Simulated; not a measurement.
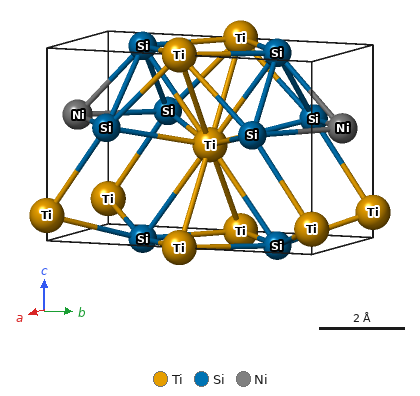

The structure as given in the input (ball-and-stick view of the cell of the calculation, seen slightly off an axis). An atom can appear more than once, as a periodic image.

# Single-point calculation, with input and output: Ti₃NiSi₄

System: Ti₃NiSi₄ (Pmm2, 8 atoms in the cell).
Method: DFT PBE, scalar-relativistic, plane waves, PAW.

The structure was made by a generator, so it may or may not be a known phase.

**Input**
```yaml
crystal:
  lattice:
    - [3.6430016418, 0.0, 0.0]
    - [0.0, 6.8348979068, 0.0]
    - [0.0, 0.0, 4.5968661261]
  atoms:
    - { symbol: Ti, position: [0.0, 0.5, 3.8808e-06] }
    - { symbol: Ti, position: [0.5, 0.5, 0.4900295152] }
    - { symbol: Ti, position: [0.0, 0.0, 0.1312009983] }
    - { symbol: Si, position: [0.0, 0.7753728028, 0.6020502412] }
    - { symbol: Si, position: [0.0, 0.2246271972, 0.6020502412] }
    - { symbol: Si, position: [0.5, 0.2460741723, 0.9849504561] }
    - { symbol: Si, position: [0.5, 0.7539258277, 0.9849504561] }
    - { symbol: Ni, position: [0.5, 0.0, 0.6107642109] }
basis:
  ecutwfc: 420
kpoints:
  mp_grid: { grid: [10, 6, 8] }
hamiltonian:
  xcs: pbe
scf:
  occupations: { method: gaussian, width: 0.1 }
  max_iter: 75
output:
  forces: true
  eigenvalues: true
  stress: true
```

Command:
```bash
dft run input.yaml --threads 4 --pin off --max-ram 8192MiB --backend cpu --events-out ev --progress --plain --runs-dir out
```

**Output**
```
Error: YAML parse error: error: line 20 column 3: unknown field `xcs`, expected one of xc, dispersion, noncollinear_xc, pseudopotentials, hubbard, deformation_potential_offset, integrals
  --> <input>:20:3
   |
18 |   mp_grid: { grid: [10, 6, 8] }
19 | hamiltonian:
20 |   xcs: pbe
   |   ^ unknown field `xcs`, expected one of xc, dispersion, noncollinear_xc, pseudopotentials, hubbard, deformation_potential_offset, integrals
21 | scf:
22 |   occupations: { method: gaussian, width: 0.1 }
   |
```

**What the run reported**

```json
{"quantity": "outcome", "value": "refused by the program"}
{"quantity": "space group (tolerance 0.01 Å)", "value": "Pmm2 (25)"}
{"quantity": "hardware", "value": "4 threads of Intel Xeon @ 2.50GHz (Skylake/Cascade Lake), 189 GiB of memory available, shared host"}
```

**What went wrong**

The input was spoiled on purpose: a misspelt key (`hamiltonian.xc`). The program refused the input: “YAML parse error: error: line 20 column 3: unknown field `xcs`, expected one of xc, dispersion, noncollinear_xc, pseudopotentials, hubbard, deformation_potential_offset, integrals --> <input>:20:3 | 18 | mp_grid: { grid: [10, 6, 8] } 19 | hamiltonian: 20 | xcs: pbe | ^ unknown field `xcs`, expected one of xc, …”

The run behind this (8 atoms in its input) lasted 0.06 s of wall time on 4 threads of Intel Xeon at 2.5 GHz (Skylake/Cascade Lake). The machine was shared, and the program was a development build.
